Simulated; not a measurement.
# C₄H₁₀Al₂Cl₄ (SMILES C[CH2][Al-]1([Cl])[Cl+][Al-]([Cl])([CH2]C)[Cl+]1): what the fields show

```json
{"atom": "C", "x (Å)": "0.3037", "y (Å)": "-2.1805", "z (Å)": "-2.5334"}
{"atom": "C", "x (Å)": "0.1668", "y (Å)": "-0.8006", "z (Å)": "-3.1764"}
{"atom": "Al", "x (Å)": "0.1025", "y (Å)": "0.6801", "z (Å)": "-1.9302"}
{"atom": "Cl", "x (Å)": "-0.0896", "y (Å)": "2.6963", "z (Å)": "-2.4821"}
{"atom": "Cl", "x (Å)": "1.8328", "y (Å)": "0.5410", "z (Å)": "-0.4286"}
{"atom": "Al", "x (Å)": "0.3208", "y (Å)": "0.0203", "z (Å)": "1.2039"}
{"atom": "Cl", "x (Å)": "0.4970", "y (Å)": "-2.0346", "z (Å)": "1.6066"}
{"atom": "C", "x (Å)": "0.2481", "y (Å)": "1.3779", "z (Å)": "2.5823"}
{"atom": "C", "x (Å)": "-0.9291", "y (Å)": "1.2122", "z (Å)": "3.5453"}
{"atom": "Cl", "x (Å)": "-1.4186", "y (Å)": "0.2711", "z (Å)": "-0.2662"}
{"atom": "H", "x (Å)": "0.3363", "y (Å)": "-2.9734", "z (Å)": "-3.2856"}
{"atom": "H", "x (Å)": "-0.5322", "y (Å)": "-2.4019", "z (Å)": "-1.8651"}
{"atom": "H", "x (Å)": "1.2158", "y (Å)": "-2.2623", "z (Å)": "-1.9368"}
{"atom": "H", "x (Å)": "-0.7378", "y (Å)": "-0.7521", "z (Å)": "-3.7945"}
{"atom": "H", "x (Å)": "0.9980", "y (Å)": "-0.6137", "z (Å)": "-3.8672"}
{"atom": "H", "x (Å)": "1.1954", "y (Å)": "1.3528", "z (Å)": "3.1340"}
{"atom": "H", "x (Å)": "0.2121", "y (Å)": "2.3594", "z (Å)": "2.0961"}
{"atom": "H", "x (Å)": "-0.8997", "y (Å)": "0.2467", "z (Å)": "4.0569"}
{"atom": "H", "x (Å)": "-1.8893", "y (Å)": "1.2732", "z (Å)": "3.0250"}
{"atom": "H", "x (Å)": "-0.9328", "y (Å)": "1.9880", "z (Å)": "4.3160"}
```

Geometry: PBE0-D4/def2-TZVP.

Method: RKS PBE0-D4/def2-TZVPP.

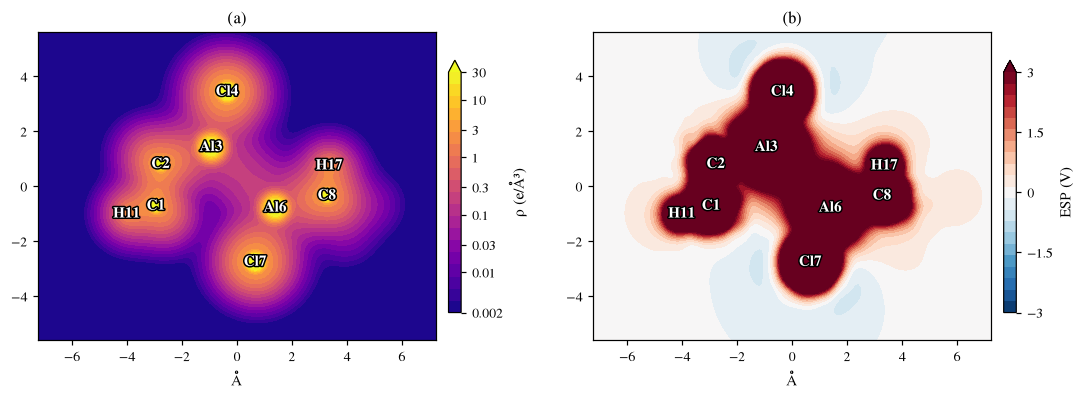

Figure 1. (a) electron density; (b) molecular electrostatic potential on the plane of atoms C1, C2 and Al3.

### Interpret the plot.

Atoms in the plane: C, Al, Cl and H. C–C (1.53 Å): the density is about 1.6 e/Å³ at the midpoint. C–Al (1.94 Å): ρ is about 0.76 e/Å³ halfway. Al–Cl (2.10 Å): ρ at the midpoint is about 0.74 e/Å³. C–H (1.09 Å): ρ at the midpoint is about 2 e/Å³. In this plane, outside the dense part of the molecule, the potential is most negative (−0.5 V) near Cl4.

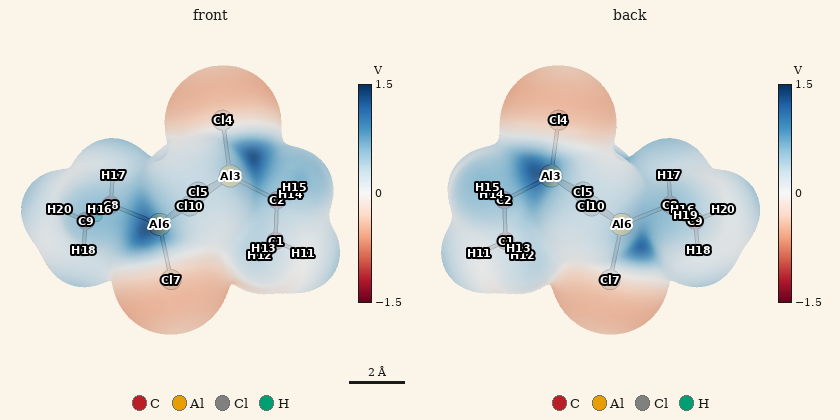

Figure 2. The electrostatic potential painted on the density surface at 0.001 e/bohr³, seen from the front and from behind; the colour scale runs from red (negative) to blue (positive).

### Which sites attract a positive test charge, and which a negative one?

A positive charge is drawn to the negative regions and a negative charge to the positive ones. The most negative region (about −0.5 V, or −12 kcal/mol for a unit charge) lies over Cl4 and Cl7, the most positive (about +1.3 V, or +30 kcal/mol for a unit charge) over Al3 and Al6.

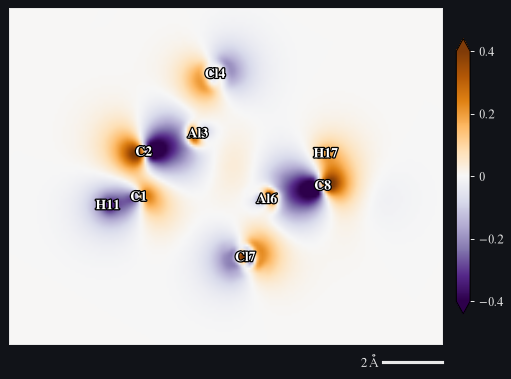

Figure 3. The HOMO−1 on the plane of atoms C1, C2 and Al3 (values in Å⁻³ᐟ²; the overall sign is arbitrary).

### What is the character of this orbital?

Its weight (Hirshfeld) is mainly on C8 (about 20 %), C2 (about 20 %), Al6 (about 10 %), Al3 (about 10 %) and Cl7 (about 10 %). Its energy is −8.22 eV.

The PBE0-D4/def2-TZVPP single point behind this (20 atoms in its input) took 4.1 s (wall time) on one NVIDIA H100 GPU, with 4 threads of AMD EPYC 7R13. Command: `dft run in.yaml --threads 4 --pin off --events-out ev --progress --plain --max-ram 46080MiB --backend cuda --devices 0, --max-vram 37GiB`. The host and GPU were shared, and the program was a development build.
